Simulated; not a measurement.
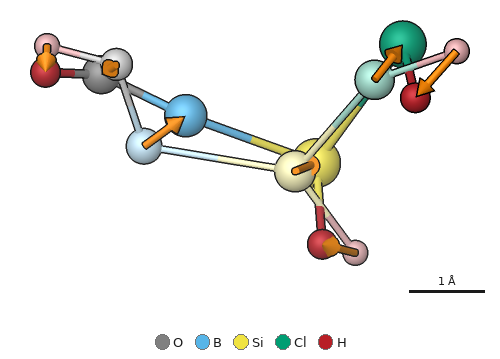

This is a relaxation of BSiH3OCl (charge +1). The starting structure is drawn faded, the final one solid; orange arrows show the displacements, at their true length. The two geometries are superimposed by the best rigid fit.

The picture is a ball-and-stick view, seen at a tilt.

It is one of the separated reactants of a reaction.

These are results of an electronic-structure code, RKS PBE-D4/def2-SVP, not measurements. (force threshold 0.03 eV/Å; at most 250 steps)

Describe the change and its energy.

An H atom moves most after the best rigid fit: 0.92 Å. By element the largest moves are H 0.92 Å, Si 0.89 Å, B 0.73 Å, Cl 0.71 Å, O 0.39 Å. Near-neighbour distances that change, for instance: Cl–Si 1.967 → 2.531 Å, H–Si 1.479 → 1.534 Å, B–O 1.318 → 1.269 Å, B–Si 2.078 → 2.040 Å. Bond angles that change, for instance: Si–Cl–H 153.9° → 102.9°, O–B–Si 111.0° → 160.2°, B–Si–H 127.9° → 89.5°. Over 15 accepted moves (16 points after the start) the energy falls by 3.431 eV. The largest force component goes from 3.8 to 0.017 eV/Å. The line search rejected the trial step at point 12 of the run.

Cost: the run behind this (7 atoms in its input) took 23 s of wall time on 2 threads of Arm Neoverse V2. Launch command: `dft run in.yaml --threads 2 --pin off --events-out ev --progress --plain --max-ram 4352MiB`. The host was shared with other jobs. The program was a development build.
